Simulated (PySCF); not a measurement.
# C4H10AlB: excited-state calculation

C4H10AlB, computed with TDDFT PBE0/cc-pVDZ, vertical, gas phase, core orbitals frozen in the response (PySCF 2.14.0).

The geometry comes from this level: GFN2-xTB. It belongs to a series of runs on one base structure; here: PBE0/cc-pVDZ; 25 states; conv 1e-11; guess sap.

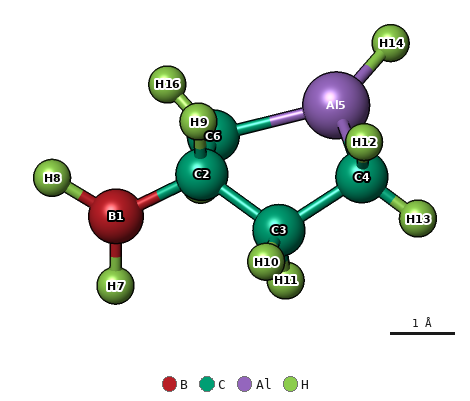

**Figure 1.** The structure (ball-and-stick view, seen at a tilt; atoms are numbered from 1 in the order of the input). Sticks mark near contacts. Bond lengths as drawn: Al–C 1.99 to 2.00 Å, Al–H 1.54 Å, B–C 1.55 Å, B–H 1.17 Å, C–C 1.54 to 1.57 Å and C–H 1.09 to 1.10 Å.

The input:
```
{"job": {"kind": "uv", "xc": "PBE0", "basis": "cc-pVDZ", "nstates": 25, "ntriplets": 0, "tda": false, "scf": {"conv": 1e-11, "guess": "sap"}}, "charge": 0, "multiplicity": 1}
B     -2.121324     0.207961     0.315536
C     -0.614635    -0.101700     0.511403
C      0.082627    -1.143374    -0.379952
C      1.620764    -1.061459    -0.229108
Al     1.718654     0.928416    -0.159483
C     -0.223369     1.357176     0.070907
H     -2.624826     0.017493    -0.725134
H     -2.744956     0.683580     1.185560
H     -0.273886    -0.253295     1.541569
H     -0.288717    -2.138972    -0.122705
H     -0.193702    -0.948633    -1.420012
H      1.920189    -1.576717     0.693625
H      2.113923    -1.602596    -1.043125
H      2.894938     1.919570    -0.242809
H     -0.760846     1.638027    -0.844280
H     -0.512432     2.083467     0.836597
```

The first line tells a small driver script what to run in PySCF; the rest is the geometry in Å.

Run on 1 CPU thread, shared host.

Launch command:
```bash
OMP_NUM_THREADS=1 python <driver script> task.json out
```

The program's output:
```
final grid: 121656 points
cycle   1  E = -381.9821072986  dE =  3.618e+01  |g| = 7.473e+00  |ddm| = 6.525e+01
cycle   2  E = -307.7356668602  dE =  7.425e+01  |g| = 1.399e+01  |ddm| = 7.630e+01
cycle   3  E = -412.3518795440  dE = -1.046e+02  |g| = 6.167e+00  |ddm| = 3.918e+01
cycle   4  E = -407.4408613742  dE =  4.911e+00  |g| = 5.863e+00  |ddm| = 2.100e+01
cycle   5  E = -419.7742993656  dE = -1.233e+01  |g| = 3.481e+00  |ddm| = 1.916e+01
cycle   6  E = -423.4070343022  dE = -3.633e+00  |g| = 1.822e+00  |ddm| = 9.949e+00
cycle   7  E = -425.2366307428  dE = -1.830e+00  |g| = 5.812e-01  |ddm| = 4.415e+00
cycle   8  E = -425.3164767936  dE = -7.985e-02  |g| = 2.720e-01  |ddm| = 1.457e+00
cycle   9  E = -425.3334767715  dE = -1.700e-02  |g| = 9.658e-02  |ddm| = 5.296e-01
cycle  10  E = -425.3365336102  dE = -3.057e-03  |g| = 3.208e-02  |ddm| = 2.067e-01
cycle  11  E = -425.3368208772  dE = -2.873e-04  |g| = 1.545e-02  |ddm| = 7.183e-02
cycle  12  E = -425.3368851782  dE = -6.430e-05  |g| = 5.110e-03  |ddm| = 3.266e-02
cycle  13  E = -425.3368927701  dE = -7.592e-06  |g| = 1.001e-03  |ddm| = 1.084e-02
cycle  14  E = -425.3368930609  dE = -2.909e-07  |g| = 1.959e-04  |ddm| = 2.336e-03
cycle  15  E = -425.3368930734  dE = -1.251e-08  |g| = 6.687e-05  |ddm| = 6.093e-04
cycle  16  E = -425.3368930748  dE = -1.344e-09  |g| = 2.237e-05  |ddm| = 1.987e-04
cycle  17  E = -425.3368930749  dE = -1.666e-10  |g| = 6.896e-06  |ddm| = 5.717e-05
cycle  18  E = -425.3368930750  dE = -1.455e-11  |g| = 1.848e-06  |ddm| = 1.860e-05
cycle  19  E = -425.3368930750  dE = -7.958e-13  |g| = 5.845e-07  |ddm| = 4.515e-06
converged SCF energy = -425.3368930750

Static polarisability (au): isotropic 82.402, principal 64.396 78.566 104.243

Singlet excitations
state   eV       nm        f      main configurations
  1   4.4156    280.8   0.00085   H->L 0.98
  2   4.8605    255.1   0.00047   H-1->L 0.98
  3   5.3619    231.2   0.15730   H->L+1 0.93
  4   6.0458    205.1   0.00852   H-1->L+1 0.92
  5   6.3656    194.8   0.00642   H-2->L 0.92
  6   6.5097    190.5   0.00370   H-2->L+1 0.83
  7   6.6118    187.5   0.00674   H-3->L 0.92
  8   6.9545    178.3   0.01099   H->L+2 0.85
  9   7.0041    177.0   0.00637   H-4->L 0.83, H-5->L 0.08
 10   7.3098    169.6   0.05204   H-5->L 0.39, H-3->L+1 0.38
 11   7.3327    169.1   0.09756   H-5->L 0.50, H-3->L+1 0.23
 12   7.5005    165.3   0.00725   H->L+3 0.48, H-3->L+1 0.20, H-4->L+1 0.13
 13   7.5683    163.8   0.11861   H-1->L+2 0.60, H->L+3 0.24
 14   7.6180    162.8   0.05902   H-4->L+1 0.71
 15   7.8309    158.3   0.00538   H-1->L+3 0.59, H-5->L+1 0.33
 16   7.8965    157.0   0.02307   H-6->L 0.83
 17   8.0109    154.8   0.16010   H-5->L+1 0.49, H-1->L+3 0.31
 18   8.2249    150.7   0.00760   H->L+4 0.92
 19   8.2952    149.5   0.06693   H-7->L 0.95
 20   8.5764    144.6   0.02641   H-6->L+1 0.69, H->L+5 0.21
 21   8.5893    144.3   0.00532   H->L+5 0.67, H-6->L+1 0.22
 22   8.6877    142.7   0.00423   H-2->L+2 0.86
 23   8.8535    140.0   0.04838   H->L+6 0.53, H->L+7 0.13, H-3->L+2 0.11
 24   8.8724    139.7   0.04215   H-1->L+4 0.70, H->L+6 0.08
 25   8.9942    137.8   0.04602   H-3->L+2 0.56, H->L+6 0.18, H->L+7 0.13
```

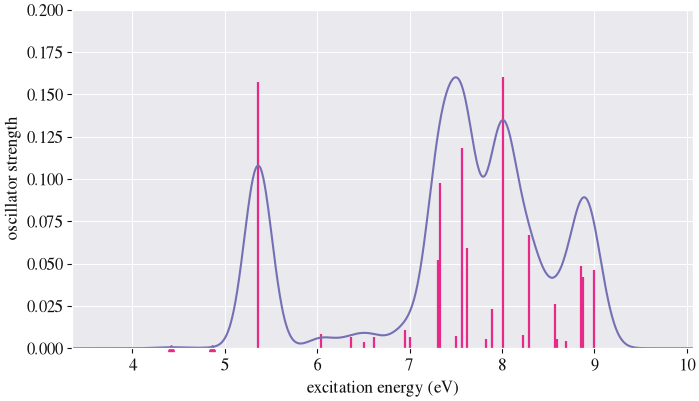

**Figure 2.** Computed excitations as sticks (degenerate states added up, dark ones marked on the axis), with a Gaussian envelope of 0.35 eV full width at half maximum, scaled to the tallest. Of the 25 states the lowest lies at 4.42 eV (f = 0.001); the strongest line is at 8.01 eV, or 155 nm (f = 0.160).

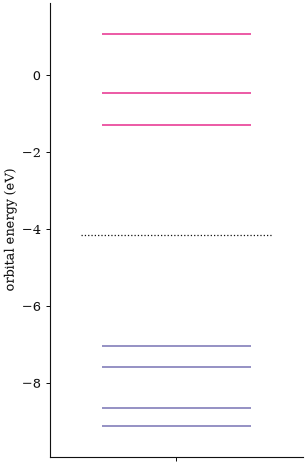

**Figure 3.** Orbital energies near the frontier; the dotted line parts filled from empty levels, and levels within 0.02 eV of each other stand side by side. Highest filled −7.03 eV, lowest empty −1.28 eV, 5.75 eV apart.

Results in brief:

| quantity | value |
| --- | --- |
| outcome | converged |
| total energy | −425.336893 hartree |
| HOMO | −7.03 eV |
| LUMO | −1.28 eV |
| dipole moment | 1.35 D |
| mean polarisability | 82.40 a.u. |
| lowest excitation | 4.42 eV |
| wall time | 28 s |
| peak memory | 0.81 GiB |

Notes:

Settings chosen away from the usual ones: PBE0/cc-pVDZ; 25 states; conv 1e-11; guess sap.

Hardware used: one thread of Arm Neoverse V2. The machine was shared with other jobs.
